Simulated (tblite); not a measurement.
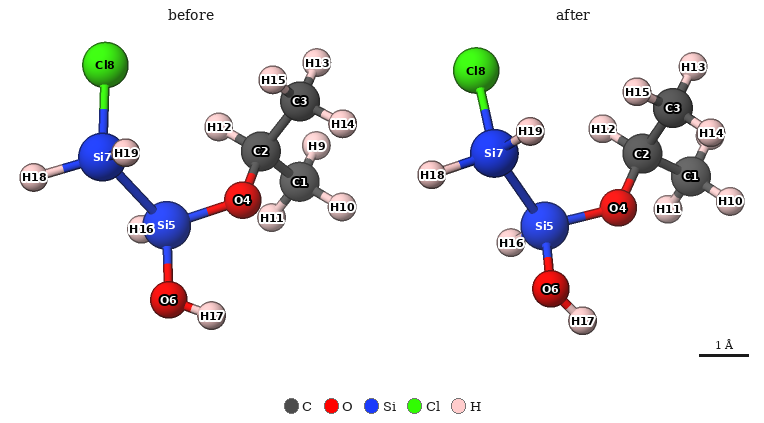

The structure of C3H11ClO2Si2 before (left) and after (right) a relaxation, at one scale.

Style: ball-and-stick. Shown at a tilt.

The calculation used GFN2-xTB geometry optimisation, gas phase (tblite). 

Q: Describe what moved and what it gained.

A: The energy falls by 26.6 kJ/mol in 156 geometry steps. H19 moves most after the best rigid fit: 0.68 Å. By element the largest moves are H 0.68 Å, O 0.45 Å, Cl 0.36 Å, C 0.27 Å, Si 0.22 Å. Some distances before and after: O4–Si5 1.668 → 1.622 Å, Si5–Si7 2.340 → 2.296 Å, Si7–H18 1.492 → 1.466 Å, Si7–Cl8 2.063 → 2.039 Å. Among the angles between lasting bonds that change: C2–O4–Si5 119.8° → 129.6°, O6–Si5–Si7 111.8° → 102.5°, Si5–O6–H17 114.0° → 120.3°. Among other motions, groups turn about Si5–O6 by about 35°, O4–Si5 by about 30°, C2–O4 by about 30°. The run took 1.6 s on 1 thread of Arm Neoverse V1, with other jobs on the host.
